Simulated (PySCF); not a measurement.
# C₄H₆N radical: open-shell or spin-flip excitations

Aim: compute the open-shell or spin-flip excitations of C₄H₆N radical (`C=N[C]1CC1`).

Computed with PySCF 2.14.0 and routines of our own; the level stands in each step. Atoms count from 0.

## Step 1: The system as given

11 atoms, charge 0, multiplicity 2; geometry from: GFN2-xTB.

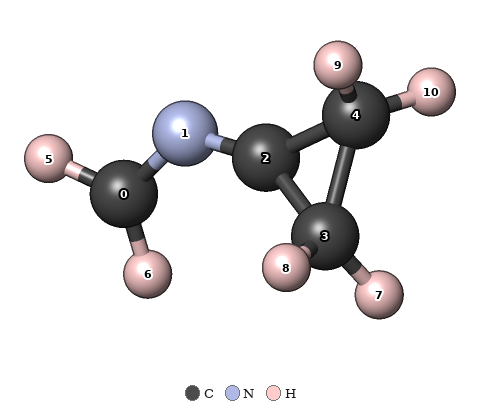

The starting geometry (carbon dark grey, nitrogen light blue, hydrogen pink).

## Step 2: Open-shell or spin-flip excitations: unrestricted TDA PBE0/def2-SVPD

The job: settings as JSON, then the geometry in Å.

```
{"job": {"kind": "uabs", "xc": "PBE0", "basis": "def2-SVPD", "nstates": 10, "tda": true}, "charge": 0, "multiplicity": 2}
C      1.853347    -0.679240    -0.938481
N      0.865252    -0.953046    -0.138167
C     -0.109561    -0.243172     0.265192
C     -0.686679     1.065856     0.599329
C     -1.389746    -0.241639     0.954637
H      2.682494    -1.363778    -0.946754
H      1.845800     0.145292    -1.641487
H     -1.097865     1.671913    -0.198297
H     -0.249783     1.649974     1.398378
H     -1.424496    -0.534866     1.996443
H     -2.283338    -0.514623     0.408173
```

With the program's defaults for keys left out, this is: unrestricted TDA PBE0/def2-SVPD, vertical, gas phase, core orbitals frozen in the response.

Started as:

```sh
$ OMP_NUM_THREADS=1 python excited_run.py task.json out
```

The driver reads the jobs from task.json and runs them one after another.

The program printed:

```text
coarse grid: 9128 points
cycle   1  E = -210.2182377597  dE =  7.848e-01  |g| = 1.920e-01  |ddm| = 3.403e+00
cycle   2  E = -210.2196858736  dE = -1.448e-03  |g| = 2.125e-01  |ddm| = 8.210e-01
cycle   3  E = -210.2408246587  dE = -2.114e-02  |g| = 4.357e-02  |ddm| = 4.471e-01
cycle   4  E = -210.2415737432  dE = -7.491e-04  |g| = 2.436e-02  |ddm| = 9.560e-02
cycle   5  E = -210.2419694290  dE = -3.957e-04  |g| = 7.060e-03  |ddm| = 4.481e-02
cycle   6  E = -210.2420437380  dE = -7.431e-05  |g| = 3.971e-03  |ddm| = 2.478e-02
cycle   7  E = -210.2420690608  dE = -2.532e-05  |g| = 1.937e-03  |ddm| = 1.669e-02
cycle   8  E = -210.2420738910  dE = -4.830e-06  |g| = 1.105e-03  |ddm| = 8.200e-03
final grid: 88056 points
cycle   9  E = -210.2702060348  dE = -2.100e-05  |g| = 5.056e-03  |ddm| = 5.579e-02
cycle  10  E = -210.2701970529  dE =  8.982e-06  |g| = 6.658e-03  |ddm| = 2.063e-02
cycle  11  E = -210.2702196567  dE = -2.260e-05  |g| = 1.055e-03  |ddm| = 1.190e-02
cycle  12  E = -210.2702202228  dE = -5.661e-07  |g| = 1.248e-04  |ddm| = 1.531e-03
cycle  13  E = -210.2702202430  dE = -2.027e-08  |g| = 6.195e-05  |ddm| = 5.135e-04
cycle  14  E = -210.2702202492  dE = -6.203e-09  |g| = 3.180e-05  |ddm| = 2.987e-04
cycle  15  E = -210.2702202514  dE = -2.135e-09  |g| = 1.222e-05  |ddm| = 1.750e-04
cycle  16  E = -210.2702202516  dE = -2.708e-10  |g| = 7.037e-06  |ddm| = 8.573e-05
converged SCF energy = -210.2702202516

Static polarisability (au): isotropic 60.535, principal 40.665 50.876 90.066

<S^2> of the reference = 0.7744 (exact 0.7500)

Excitations
state   eV       nm        f      <S^2>   main configurations
  1   2.9771    416.5   0.00110   0.797   Hb->Lb 0.97
  2   3.5538    348.9   0.05093   0.844   Ha->La 0.87
  3   4.8192    257.3   0.00004   2.204   H-1a->La 0.64, Hb->L+1b 0.12, H-1b->Lb 0.11
  4   4.9431    250.8   0.00501   0.819   Ha->L+1a 0.93
  5   5.2537    236.0   0.02940   1.107   H-1b->Lb 0.56, Hb->L+1b 0.27
  6   5.5144    224.8   0.01009   0.818   Ha->L+2a 0.93
  7   5.8072    213.5   0.00252   0.858   H-2b->Lb 0.71, H-1b->Lb 0.14
  8   5.8840    210.7   0.00252   0.829   Ha->L+3a 0.95
  9   6.4556    192.1   0.19437   0.995   Hb->L+1b 0.41, H-4b->Lb 0.22, H-2b->Lb 0.13, H-1a->La 0.12
 10   6.5805    188.4   0.00368   1.024   Ha->L+4a 0.81, Hb->L+2b 0.13
```

Wall time 29 s (1 thread of Intel Xeon Platinum 8259CL at 2.50GHz, shared host); peak memory 0.56 GiB.

In short:

```tsv
quantity	value
⟨S²⟩	0.774
```

Löwdin spin populations:

```tsv
atom	value (e)
C0	0.42
N1	0.08
C2	0.32
C3	0.03
C4	0.03
H5	0.03
H6	0.03
H7	0.02
H8	0.01
H9	0.02
H10	0.01
```

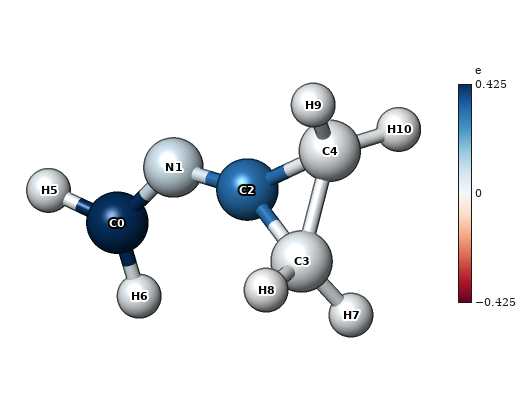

Löwdin spin populations, as colours on the atoms.

With diffuse functions Löwdin's scheme smears the spin, so small populations can have the wrong sign.

## Step 3: Open-shell or spin-flip excitations (C4H6N (-2) (doublet)): unrestricted TDA HF/cc-pVDZ

Settings changed since step 2:

```diff
@@ -1,2 +1,2 @@
-{"job": {"kind": "uabs", "xc": "PBE0", "basis": "def2-SVPD", "nstates": 10, "tda": true}, "charge": 0, "multiplicity": 2}
+{"job": {"kind": "uabs", "xc": "HF", "basis": "cc-pVDZ", "nstates": 4, "tda": true, "scf": {"max_cycle": 68}}, "charge": -2, "multiplicity": 2}
 C      1.853347    -0.679240    -0.938481
```

Level: unrestricted TDA HF/cc-pVDZ, vertical, gas phase, core orbitals frozen in the response.

The program printed, shortened:

```text
final grid: 88056 points
cycle   1  E = -208.7589806169  dE =  1.920e+00  |g| = 4.381e-01  |ddm| = 4.101e+00
cycle   2  E = -208.8479037235  dE = -8.892e-02  |g| = 3.163e-01  |ddm| = 2.496e+00
cycle   3  E = -208.8994241283  dE = -5.152e-02  |g| = 5.871e-02  |ddm| = 9.467e-01
cycle   4  E = -208.9039961956  dE = -4.572e-03  |g| = 2.932e-02  |ddm| = 2.545e-01
cycle   5  E = -208.9052370693  dE = -1.241e-03  |g| = 1.736e-02  |ddm| = 1.206e-01
cycle   6  E = -208.9062887081  dE = -1.052e-03  |g| = 8.905e-03  |ddm| = 1.741e-01
cycle   7  E = -208.9065768221  dE = -2.881e-04  |g| = 5.094e-03  |ddm| = 1.242e-01
cycle   8  E = -208.9066518339  dE = -7.501e-05  |g| = 3.176e-03  |ddm| = 6.289e-02
cycle   9  E = -208.9067117373  dE = -5.990e-05  |g| = 2.281e-03  |ddm| = 8.201e-02
cycle  10  E = -208.9067557310  dE = -4.399e-05  |g| = 1.734e-03  |ddm| = 8.655e-02
[... 15 cycles left out ...]
cycle  26  E = -208.9068948790  dE = -1.144e-08  |g| = 1.341e-05  |ddm| = 4.692e-03
cycle  27  E = -208.9068948912  dE = -1.228e-08  |g| = 1.098e-05  |ddm| = 6.085e-03
cycle  28  E = -208.9068948999  dE = -8.653e-09  |g| = 7.961e-06  |ddm| = 5.438e-03
cycle  29  E = -208.9068949068  dE = -6.940e-09  |g| = 5.969e-06  |ddm| = 5.607e-03
cycle  30  E = -208.9068949104  dE = -3.582e-09  |g| = 4.261e-06  |ddm| = 3.727e-03
cycle  31  E = -208.9068949123  dE = -1.851e-09  |g| = 3.411e-06  |ddm| = 2.411e-03
cycle  32  E = -208.9068949134  dE = -1.102e-09  |g| = 2.882e-06  |ddm| = 1.707e-03
cycle  33  E = -208.9068949144  dE = -1.029e-09  |g| = 2.337e-06  |ddm| = 1.897e-03
cycle  34  E = -208.9068949155  dE = -1.093e-09  |g| = 1.706e-06  |ddm| = 2.668e-03
cycle  35  E = -208.9068949162  dE = -7.596e-10  |g| = 9.595e-07  |ddm| = 3.109e-03
converged SCF energy = -208.9068949162

<S^2> of the reference = 0.8518 (exact 0.7500)

Excitations
state   eV       nm        f      <S^2>   main configurations
  1   0.4651   2665.8   0.01650   0.988   Ha->La 0.95
  2   1.3266    934.6   0.02377   0.998   Ha->L+1a 0.94
  3   1.8225    680.3   0.06054   1.008   Ha->L+2a 0.74, Ha->L+3a 0.09
  4   2.2781    544.2   0.06063   1.079   Ha->L+3a 0.70, H-1a->L+2a 0.09
```

It took 3.5 s on 1 thread of Intel Xeon Platinum 8259CL at 2.50GHz, shared host; peak memory 0.46 GiB.

It converged, yet the result is unsound: the charge was changed to -2, at the geometry of the original.

## Step 4: Open-shell or spin-flip excitations: unrestricted TDA PBE0/def2-SVPD

Settings changed since step 3:

```diff
@@ -1,2 +1,2 @@
-{"job": {"kind": "uabs", "xc": "HF", "basis": "cc-pVDZ", "nstates": 4, "tda": true, "scf": {"max_cycle": 68}}, "charge": -2, "multiplicity": 2}
+{"job": {"kind": "uabs", "xc": "PBE0", "basis": "def2-SVPD", "nstates": 25, "tda": true, "scf": {"max_cycle": 8}}, "charge": 0, "multiplicity": 2}
 C      1.853347    -0.679240    -0.938481
```

With the program's defaults for keys left out, this is: unrestricted TDA PBE0/def2-SVPD, vertical, gas phase, core orbitals frozen in the response.

The program printed:

```text
final grid: 88056 points
cycle   1  E = -210.2471078005  dE =  7.852e-01  |g| = 1.885e-01  |ddm| = 3.409e+00
cycle   2  E = -210.2488783727  dE = -1.771e-03  |g| = 2.073e-01  |ddm| = 8.069e-01
cycle   3  E = -210.2689965508  dE = -2.012e-02  |g| = 4.286e-02  |ddm| = 4.384e-01
cycle   4  E = -210.2697254678  dE = -7.289e-04  |g| = 2.420e-02  |ddm| = 9.548e-02
cycle   5  E = -210.2701159151  dE = -3.904e-04  |g| = 6.995e-03  |ddm| = 4.458e-02
cycle   6  E = -210.2701897157  dE = -7.380e-05  |g| = 3.920e-03  |ddm| = 2.480e-02
cycle   7  E = -210.2702145445  dE = -2.483e-05  |g| = 1.922e-03  |ddm| = 1.667e-02
cycle   8  E = -210.2702192333  dE = -4.689e-06  |g| = 1.084e-03  |ddm| = 8.086e-03
SCF not converged, last energy = -210.2702192333
```

It took 10 s on 1 thread of Intel Xeon Platinum 8259CL at 2.50GHz, shared host; peak memory 0.58 GiB.

Diagnosis: The cap of 8 cycles ended the SCF at a gradient of 1.1e-03. Cure: raise the cap. Numbers printed on the way are no properties of the molecule.

## Step 5: Open-shell or spin-flip excitations: unrestricted TDA B3LYP/def2-TZVP

Settings changed since step 4:

```diff
@@ -1,2 +1,2 @@
-{"job": {"kind": "uabs", "xc": "PBE0", "basis": "def2-SVPD", "nstates": 25, "tda": true, "scf": {"max_cycle": 8}}, "charge": 0, "multiplicity": 2}
+{"job": {"kind": "uabs", "xc": "B3LYP", "basis": "def2-TZVP", "nstates": 25, "tda": true}, "charge": 0, "multiplicity": 2}
 C      1.853347    -0.679240    -0.938481
```

With the program's defaults for keys left out, this is: unrestricted TDA B3LYP/def2-TZVP, vertical, gas phase, core orbitals frozen in the response.

The program printed:

```text
coarse grid: 9128 points
cycle   1  E = -210.7165133797  dE =  7.839e-01  |g| = 2.527e-01  |ddm| = 1.842e+00
cycle   2  E = -210.7056487216  dE =  1.086e-02  |g| = 3.102e-01  |ddm| = 9.179e-01
cycle   3  E = -210.7501393689  dE = -4.449e-02  |g| = 6.060e-02  |ddm| = 5.622e-01
cycle   4  E = -210.7513012914  dE = -1.162e-03  |g| = 3.208e-02  |ddm| = 5.843e-02
cycle   5  E = -210.7518169657  dE = -5.157e-04  |g| = 7.049e-03  |ddm| = 3.017e-02
cycle   6  E = -210.7518647500  dE = -4.778e-05  |g| = 4.018e-03  |ddm| = 1.343e-02
cycle   7  E = -210.7518822682  dE = -1.752e-05  |g| = 2.146e-03  |ddm| = 6.765e-03
cycle   8  E = -210.7518868980  dE = -4.630e-06  |g| = 1.342e-03  |ddm| = 4.323e-03
final grid: 88056 points
cycle   9  E = -210.7449883244  dE = -3.556e-05  |g| = 4.673e-03  |ddm| = 3.396e-02
cycle  10  E = -210.7449747418  dE =  1.358e-05  |g| = 6.923e-03  |ddm| = 1.569e-02
cycle  11  E = -210.7449988231  dE = -2.408e-05  |g| = 1.167e-03  |ddm| = 8.991e-03
cycle  12  E = -210.7449994894  dE = -6.663e-07  |g| = 1.599e-04  |ddm| = 1.015e-03
cycle  13  E = -210.7449995055  dE = -1.613e-08  |g| = 7.716e-05  |ddm| = 2.166e-04
cycle  14  E = -210.7449995086  dE = -3.038e-09  |g| = 3.498e-05  |ddm| = 9.785e-05
cycle  15  E = -210.7449995101  dE = -1.515e-09  |g| = 1.846e-05  |ddm| = 7.263e-05
cycle  16  E = -210.7449995105  dE = -4.198e-10  |g| = 9.192e-06  |ddm| = 6.019e-05
converged SCF energy = -210.7449995105

Static polarisability (au): isotropic 60.083, principal 39.437 50.044 90.767

<S^2> of the reference = 0.7673 (exact 0.7500)

Excitations
state   eV       nm        f      <S^2>   main configurations
  1   2.8706    431.9   0.00112   0.783   Hb->Lb 0.97
  2   3.5049    353.7   0.05231   0.808   Ha->La 0.87
  3   4.7998    258.3   0.00083   2.186   H-1a->La 0.64, Hb->L+1b 0.14, H-1b->Lb 0.13
  4   5.1082    242.7   0.01867   1.087   H-1b->Lb 0.48, Hb->L+1b 0.23, Ha->L+1a 0.21
  5   5.1971    238.6   0.01540   0.874   Ha->L+1a 0.76, H-1b->Lb 0.11, Hb->L+1b 0.10
  6   5.5689    222.6   0.00122   0.841   H-2b->Lb 0.75, H-1b->Lb 0.11, Hb->L+1b 0.10
  7   5.7273    216.5   0.00729   0.798   Ha->L+2a 0.91
  8   6.1440    201.8   0.01641   0.803   Ha->L+3a 0.82
  9   6.2805    197.4   0.16859   0.871   H-4b->Lb 0.32, Hb->L+1b 0.30, H-1a->La 0.11, H-2b->Lb 0.10
 10   6.5459    189.4   0.01545   0.804   Ha->L+4a 0.94
 11   6.7861    182.7   0.24885   1.148   H-4b->Lb 0.38, H-1a->La 0.10
 12   6.7979    182.4   0.01567   2.173   Hb->L+2b 0.91
 13   6.9954    177.2   0.01155   1.940   Ha->L+5a 0.21, H-2a->La 0.18, H-1b->L+1b 0.16, H-3a->La 0.16
 14   7.0170    176.7   0.01213   0.895   H-3b->Lb 0.90
 15   7.1110    174.4   0.01543   1.171   H-1a->L+1a 0.58, Ha->L+5a 0.29
 16   7.1436    173.6   0.05069   1.173   Ha->L+5a 0.41, H-1a->L+1a 0.32
 17   7.3771    168.1   0.00333   0.881   Ha->L+6a 0.83
 18   7.4184    167.1   0.02043   2.209   Hb->L+3b 0.84
 19   7.4683    166.0   0.13498   0.865   Ha->L+7a 0.87
 20   7.6327    162.4   0.00097   1.845   H-2a->La 0.64, H-3a->La 0.20
 21   7.7141    160.7   0.00630   0.939   Ha->L+8a 0.71, H-1a->L+2a 0.16
 22   7.7551    159.9   0.04488   1.541   H-1a->L+2a 0.56, Hb->L+4b 0.21, Ha->L+8a 0.10
 23   7.8139    158.7   0.04365   1.967   Hb->L+4b 0.63, H-1a->L+2a 0.17
 24   8.1194    152.7   0.00704   1.110   H-1a->L+3a 0.38, Ha->L+9a 0.33, H-1b->L+1b 0.12
 25   8.1312    152.5   0.03485   0.988   Ha->L+9a 0.65, H-1a->L+3a 0.16, H-1b->L+1b 0.09
```

Run time: 54 s. Hardware: 1 thread of Intel Xeon Platinum 8259CL at 2.50GHz, shared host; peak memory 0.61 GiB.

From this job:

```tsv
quantity	value
⟨S²⟩	0.767
```

## Step 6: Results

```
                                                                          quantity                               value
 lowest and brightest state of pure spin (step 2, unrestricted TDA PBE0/def2-SVPD)         2.98 eV; 6.46 eV, f = 0.194
lowest and brightest state of pure spin (step 5, unrestricted TDA B3LYP/def2-TZVP)         2.87 eV; 6.28 eV, f = 0.169
                                                                              runs  1 failed, 1 ended on unsound input
```

States whose ⟨S²⟩ lies well above the reference's are mixtures of spin states, an artefact of the unrestricted response, and are left out of the summary. The lowest state of pure spin runs from 2.87 to 2.98 eV over the runs.
